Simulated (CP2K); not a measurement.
# C3H9NSi (SMILES CC1CN[SiH2]1) at AM1

What is the vertical singlet–triplet gap of C3H9NSi at AM1? 

Program for the calculation: CP2K 2026.2.

4 further runs of the same task are left out: 3 that didn't finish, 1 set aside as unsound or not needed.

## Step 1: Starting point

The species is C3H9NSi (14 atoms), meant as a singlet with charge 0. SMILES: `CC1CN[SiH2]1`. Geometry: relaxed at GFN2-xTB.

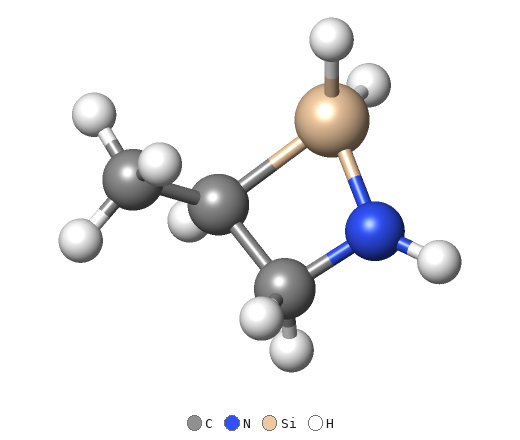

Viewed from a chosen angle; carbon grey, nitrogen blue, silicon light orange, hydrogen white.

## Step 2: Energy and forces at AM1

molecule.xyz

```xyz
14

C     -0.940920     1.387890    -0.430910
C     -0.584730     0.113520     0.312200
C      0.818100     0.121820     0.943420
N      1.351350    -0.997610     0.185270
Si    -0.038400    -1.405730    -0.727770
H     -1.019430     2.231870     0.255240
H     -0.182030     1.621810    -1.174470
H     -1.895330     1.274940    -0.942130
H     -1.353770    -0.092250     1.056860
H      0.815720    -0.066220     2.022520
H      1.370600     1.048590     0.756030
H      2.281580    -1.346360     0.342910
H      0.075700    -1.213130    -2.175390
H     -0.698450    -2.679130    -0.423770
```

gas.inp

```
&GLOBAL
 PROJECT_NAME gas
 RUN_TYPE ENERGY_FORCE
 PRINT_LEVEL MEDIUM
&END GLOBAL
&FORCE_EVAL
 METHOD QUICKSTEP
 &DFT
  &QS
   METHOD AM1
   EPS_DEFAULT 1.0E-10
   &SE
    &COULOMB
     CUTOFF [angstrom] 50
     RC_RANGE [angstrom] 0
    &END COULOMB
    &EXCHANGE
     CUTOFF [angstrom] 50
     RC_RANGE [angstrom] 0
    &END EXCHANGE
   &END SE
  &END QS
  &POISSON
   PERIODIC NONE
   POISSON_SOLVER ANALYTIC
  &END POISSON
  &SCF
   SCF_GUESS ATOMIC
   EPS_SCF 1.0E-06
   MAX_SCF 80
   ADDED_MOS 4
   &DIAGONALIZATION
    ALGORITHM STANDARD
   &END DIAGONALIZATION
   &MIXING
    METHOD DIRECT_P_MIXING
    ALPHA 0.4
   &END MIXING
  &END SCF
  &PRINT
   &MOMENTS
    PERIODIC F
    REFERENCE COM
    MAX_MOMENT 1
   &END MOMENTS
   &MO ON
    ENERGIES T
    OCCUPATION_NUMBERS T
    NDIGITS 6
    &EACH
     QS_SCF 0
    &END EACH
    ADD_LAST NUMERIC
   &END MO
   &HIRSHFELD OFF
   &END HIRSHFELD
  &END PRINT
 &END DFT
 &SUBSYS
  &CELL
   ABC 20.2 20.9 20.2
   PERIODIC NONE
  &END CELL
  &TOPOLOGY
   COORD_FILE_NAME molecule.xyz
   COORD_FILE_FORMAT XYZ
   &CENTER_COORDINATES
   &END CENTER_COORDINATES
  &END TOPOLOGY
 &END SUBSYS
 &PRINT
  &FORCES ON
  &END FORCES
 &END PRINT
&END FORCE_EVAL
```

Launch:

```bash
$ OMP_NUM_THREADS=1 cp2k.psmp gas.inp > gas.out
```

The program printed:

```text
CP2K| version string:                                       CP2K version 2026.2
[...]
 GLOBAL| Method name                                                        CP2K
[...]
 GLOBAL| Run type                                                   ENERGY_FORCE
[...]
                             - Atoms:                                         14
[...]
                             - Spherical basis functions:                     29
[...]
 Number of electrons:                                                         30
[...]
     1 P_Mix/Diag. 0.40E+00    0.0     0.80242501       -20.8066628836 -2.08E+01
[...]
    16 DIIS/Diag.  0.18E-06    0.0     0.00000076       -29.3576127352 -5.24E-12
  *** SCF run converged in    16 steps ***
  Core-core repulsion energy [eV]:                           2319.19222478825122
  Core Hamiltonian energy [eV]:                             -1226.63398437327146
  Two-electron integral energy [eV]:                        -3782.83901932948947
  Electronic energy [eV]:                                   -3118.05349403801620
  Total energy [eV]:                                         -798.86126924976509
  Atomic reference energy [eV]:                               798.59076925659042
  Heat of formation [kcal/mol]:                                -6.23787852535998
[...]
 SE_DIPOLE| Moment [Debye]          0.02501729       0.20461383       0.02342666
 SE_DIPOLE| Derivative [a.u.]       0.00000000       0.00000000       0.00000000
 ENERGY| Total FORCE_EVAL ( QS ) energy [hartree]            -29.357612735204704
 FORCES| Atomic forces [hartree/bohr]
 FORCES|   Atom     x               y               z               |f|
 FORCES|      1  9.98731507E-03 -2.89586646E-02  1.58131798E-02   3.44732849E-02
 FORCES|      2 -1.59611520E-02  1.98863772E-02 -1.77356118E-02   3.10608805E-02
 FORCES|      3  2.77082861E-03 -2.37531599E-02 -2.39967089E-02   3.38781955E-02
 FORCES|      4  3.61279144E-02 -1.14568819E-02  1.01298893E-02   3.92313778E-02
 FORCES|      5 -1.24300307E-03  6.51491949E-03  1.42489426E-03   6.78377154E-03
 FORCES|      6 -8.00357836E-04  1.41488139E-02  1.36606659E-02   1.96835795E-02
 FORCES|      7  1.58304409E-02  4.37262821E-03 -1.42756052E-02   2.17604146E-02
 FORCES|      8 -1.87821998E-02 -3.44554403E-03 -8.81636068E-03   2.10326180E-02
 FORCES|      9 -1.08084300E-02 -3.10137907E-03  1.07912893E-02   1.55850132E-02
 FORCES|     10 -1.40687733E-03 -3.03702944E-03  1.82274510E-02   1.85322104E-02
 FORCES|     11  9.10637994E-03  1.64149111E-02 -3.17927883E-03   1.90389936E-02
 FORCES|     12 -2.33751800E-02  1.17696598E-02 -1.58642315E-03   2.62190898E-02
 FORCES|     13 -2.18491196E-03 -2.03175131E-03  1.79011876E-03   3.47942220E-03
[...]
```

Wall time 0.44 s (1 thread of Arm Neoverse N1, shared host); peak memory 0.14 GiB.

## Step 3: The triplet, same level

molecule.xyz is that of step 2.

qs.inp

```
&GLOBAL
  PROJECT qs
  RUN_TYPE ENERGY_FORCE
  PRINT_LEVEL MEDIUM
&END GLOBAL

&FORCE_EVAL
  METHOD QUICKSTEP
  &DFT
    MULTIPLICITY 3
    SPIN_POLARIZED T
    &QS
      METHOD AM1
      EPS_DEFAULT 1.0E-10
      &SE
        &COULOMB
          CUTOFF [angstrom] 50
          RC_RANGE [angstrom] 0
        &END COULOMB
        &EXCHANGE
          CUTOFF [angstrom] 50
          RC_RANGE [angstrom] 0
        &END EXCHANGE
      &END SE
    &END QS
    # isolated system
    &POISSON
      PERIODIC NONE
      POISSON_SOLVER ANALYTIC
    &END POISSON
    &SCF
      SCF_GUESS ATOMIC
      EPS_SCF 1.0E-06
      MAX_SCF 150
      ADDED_MOS 8
      &DIAGONALIZATION
        ALGORITHM STANDARD
      &END DIAGONALIZATION
      &MIXING
        METHOD DIRECT_P_MIXING
        ALPHA 0.4
      &END MIXING
    &END SCF
    &PRINT
      &MOMENTS
        PERIODIC F
        REFERENCE COM
        MAX_MOMENT 1
      &END MOMENTS
      &MO ON
        ENERGIES T
        OCCUPATION_NUMBERS T
        NDIGITS 6
        &EACH
          QS_SCF 0
        &END EACH
        ADD_LAST NUMERIC
      &END MO
      &HIRSHFELD OFF
      &END HIRSHFELD
    &END PRINT
  &END DFT
  # atoms, cell and kinds
  &SUBSYS
    # box in angstrom
    &CELL
      ABC 20.2 20.9 20.2
      PERIODIC NONE
    &END CELL
    &TOPOLOGY
      COORD_FILE_NAME molecule.xyz
      COORD_FILE_FORMAT XYZ
      &CENTER_COORDINATES
      &END CENTER_COORDINATES
    &END TOPOLOGY
  &END SUBSYS
  &PRINT
    &FORCES ON
    &END FORCES
  &END PRINT
&END FORCE_EVAL
```

Launch:

```bash
$ OMP_NUM_THREADS=1 cp2k.psmp -i qs.inp -o qs.out
```

The program printed:

```text
CP2K| version string:                                       CP2K version 2026.2
[...]
 GLOBAL| Method name                                                        CP2K
[...]
 GLOBAL| Run type                                                   ENERGY_FORCE
[...]
                             - Atoms:                                         14
[...]
                             - Spherical basis functions:                     29
[...]
 Number of electrons:                                                         16
[...]
     1 P_Mix/Diag. 0.40E+00    0.0     0.40375434       -20.8066628836 -2.08E+01
[...]
    22 DIIS/Diag.  0.12E-06    0.0     0.00000069       -29.2740882648 -6.89E-12
  *** SCF run converged in    22 steps ***
  Core-core repulsion energy [eV]:                           2319.19222478825122
  Core Hamiltonian energy [eV]:                             -1214.56398272825118
  Two-electron integral energy [eV]:                        -3802.43338976841369
  Electronic energy [eV]:                                   -3115.78067761245802
  Total energy [eV]:                                         -796.58845282420702
  Atomic reference energy [eV]:                               798.59076925659042
  Heat of formation [kcal/mol]:                                46.17451752197389
[...]
 SE_DIPOLE| Moment [Debye]         -1.93122854      -0.90575195      -1.63091000
 SE_DIPOLE| Derivative [a.u.]       0.00000000       0.00000000       0.00000000
 ENERGY| Total FORCE_EVAL ( QS ) energy [hartree]            -29.274088264802842
 FORCES| Atomic forces [hartree/bohr]
 FORCES|   Atom     x               y               z               |f|
 FORCES|      1  1.09070740E-02 -2.95773332E-02  1.57215852E-02   3.52271364E-02
 FORCES|      2 -5.99249868E-03  2.34912114E-02 -1.06401879E-02   2.64756615E-02
 FORCES|      3 -2.72278853E-03 -1.32357035E-02 -1.91464480E-02   2.34346729E-02
 FORCES|      4  6.40762577E-02  7.30875391E-03  4.21474976E-02   7.70428208E-02
 FORCES|      5 -5.17578846E-02 -1.89143107E-02 -4.17129693E-02   6.91129625E-02
 FORCES|      6 -9.66655856E-04  1.43060393E-02  1.37650470E-02   1.98764610E-02
 FORCES|      7  1.55141889E-02  4.28901608E-03 -1.44846790E-02   2.16539060E-02
 FORCES|      8 -1.84449408E-02 -3.96374491E-03 -8.74253066E-03   2.07932431E-02
 FORCES|      9 -1.04740377E-02 -4.17317296E-03  9.60923339E-03   1.48141218E-02
 FORCES|     10 -4.26566060E-04 -4.22238908E-03  1.74582380E-02   1.79666526E-02
 FORCES|     11  9.51252304E-03  1.58840921E-02 -3.64486745E-03   1.88700168E-02
 FORCES|     12 -6.19250957E-03  7.62853820E-03  6.92212177E-04   9.84992018E-03
 FORCES|     13 -1.95232791E-03  5.70487628E-04 -1.13261301E-03   2.32805770E-03
[...]
```

It took 0.5 s on 1 thread of Arm Neoverse N1, shared host; peak memory 0.14 GiB.

## Step 4: Results

At AM1:

```
                                          quantity          value
                             singlet: total energy   -29.35761 Eh
                            singlet: dipole moment         0.21 D
                              singlet: HOMO energy       -9.03 eV
                              singlet: LUMO energy        0.90 eV
                            singlet: HOMO–LUMO gap        9.92 eV
singlet: heat of formation at this unrelaxed shape  -6.2 kcal/mol
                 singlet: largest force on an atom     2.017 eV/Å
                             triplet: total energy   -29.27409 Eh
                            triplet: dipole moment         2.69 D
       triplet: HOMO energy (highest over α and β)       -6.43 eV
        triplet: LUMO energy (lowest over α and β)       -0.54 eV
triplet: heat of formation at this unrelaxed shape  46.2 kcal/mol
                 triplet: largest force on an atom     3.962 eV/Å
  vertical energy of the triplet above the singlet       2.273 eV
```

In words: At this shape the triplet lies 2.27 eV (219 kJ/mol) above the singlet. The largest force (singlet) is 2.02 eV/Å: the shape isn't a stationary point for this species at this level.
